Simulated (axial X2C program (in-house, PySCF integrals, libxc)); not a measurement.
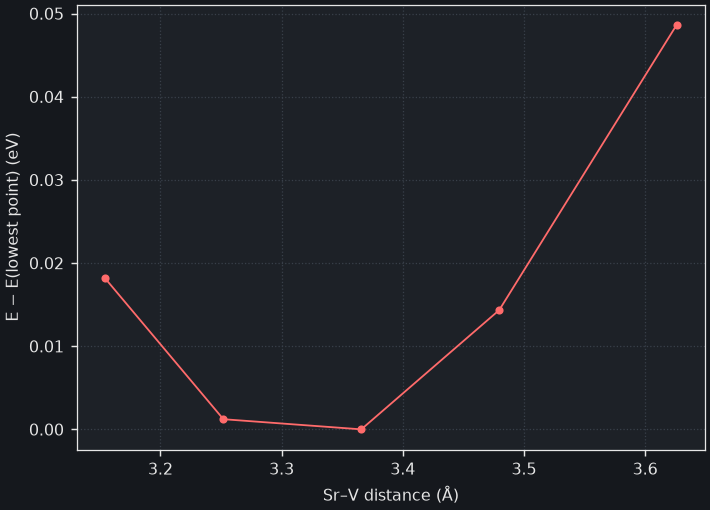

Energy at 5 bond lengths, for one set of occupations held fixed; the line joins the points. A polynomial of degree 3 through 5 points gives rₑ = 3.314 Å, ωₑ = 106.3 cm⁻¹ and Bₑ = 0.04758 cm⁻¹. The minimum lies 0.55 eV below Sr + V, each computed as one determinant at the same level.

# Run report: SrV, relativistic diatomic calculation

- system: SrV, single determinant with M_S = 5/2 and |Λ| = 0.
- method: BLYP, spin-free X2C-1e, Sr dyall-cv3z, V dyall-cv3z (cores contracted) (axial X2C program (in-house, PySCF integrals, libxc))

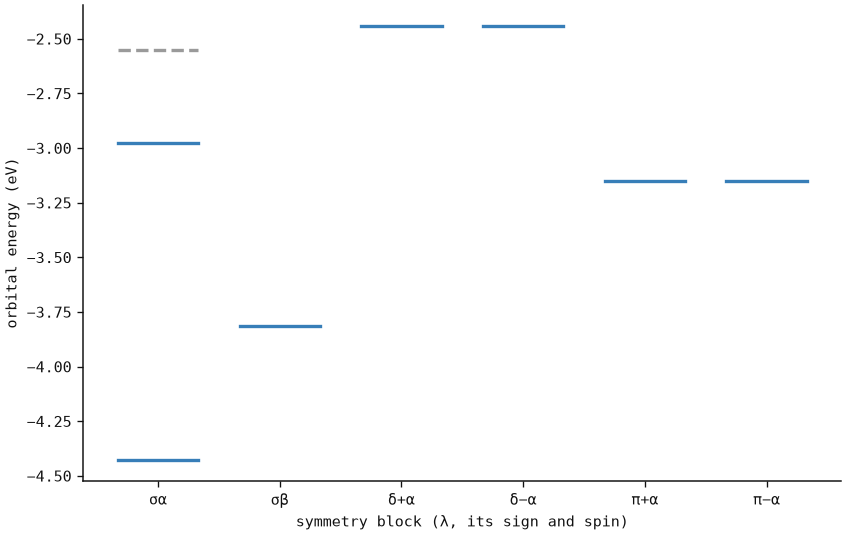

Orbital energies near the frontier at 3.25 Å, filled (solid) and empty (dashed); a label such as π−α means λ = −1 and α spin. The highest filled orbital (δ−α; 99 % V d) lies at −2.44 eV, the lowest empty one (σα; 83 % V d, 9 % Sr d) at −2.55 eV.

Input and output of the run follow.

## Input
```
{"zs": [38, 23], "q": 0, "bas": ["dyall-cv3z", "dyall-cv3z"], "levels": ["PBE0", "HF", "BLYP"], "cc": true, "r0": 3.19, "thr": -2.0, "nmax": 90, "npts": 10, "nst": 2, "ntry": 6}
```

The line is the task of a batch: nuclear charges, charge, bases, the levels to run, a first guess of the distance and further settings. This report covers BLYP without spin-orbit coupling. The log is that of the reference distance 3.252 Å.

The run was one of a batch that the task file lists, launched with:
```bash
python <driver script> task.json out
```

## Output
```
spin-free X2C-1e  BLYP
basis functions 249  fitting functions 1323  grid points 5807
iter        total energy     max residual
   1      -4128.661806330     1.31e-01
   2      -4128.668401034     1.62e-02
   3      -4128.670682094     2.49e-02
   4      -4128.671199755     2.95e-03
   5      -4128.671317816     7.03e-03
   6      -4128.671422065     1.02e-03
   7      -4128.671449642     1.41e-03
   8      -4128.671481747     8.87e-04
   9      -4128.671501240     3.29e-04
  10      -4128.671508137     3.22e-04
  11      -4128.671510099     1.19e-04
  12      -4128.671510473     4.68e-05
  13      -4128.671510544     2.07e-05
  14      -4128.671510559     1.26e-05
  15      -4128.671510561     3.64e-06
converged
one-electron -5986.54488578  Coulomb 1867.47324957  exact exchange 0.00000000  xc functional -151.82031787  nuclear repulsion 142.22044353
```

## The points of the curve

| R (Å) | E (hartree) | dipole (D; origin at the first atom, positive when the second is positive) | highest filled (eV) | lowest empty (eV) |
| --- | --- | --- | --- | --- |
| 3.154 | −4128.670888 | −1.69 | −2.48 | −2.62 |
| 3.252 | −4128.671511 | −1.72 | −2.44 | −2.55 |
| 3.366 | −4128.671555 | −1.78 | −2.39 | −2.47 |
| 3.480 | −4128.671028 | −1.84 | −2.35 | −2.41 |
| 3.626 | −4128.669768 | −1.91 | −2.30 | −2.44 |

## Key numbers

| quantity | value |
| --- | --- |
| outcome | converged |
| bond length rₑ | 3.314 Å |
| ωₑ | 106.3 cm⁻¹ |
| energy at the minimum | −4128.67161 hartree |
| depth below the fragments | 0.55 eV |
| largest ⟨S²⟩ along the curve | 8.76 |
| hardware | 1 thread of Arm Neoverse V2, 24 GiB of memory available, shared host |
| wall time | 5 s |
| peak memory | 1.1 GiB |

## Remarks

To bear in mind: 5 of the 10 points asked for were kept; at every distance an empty level lies below a filled one, since the occupations are held fixed.
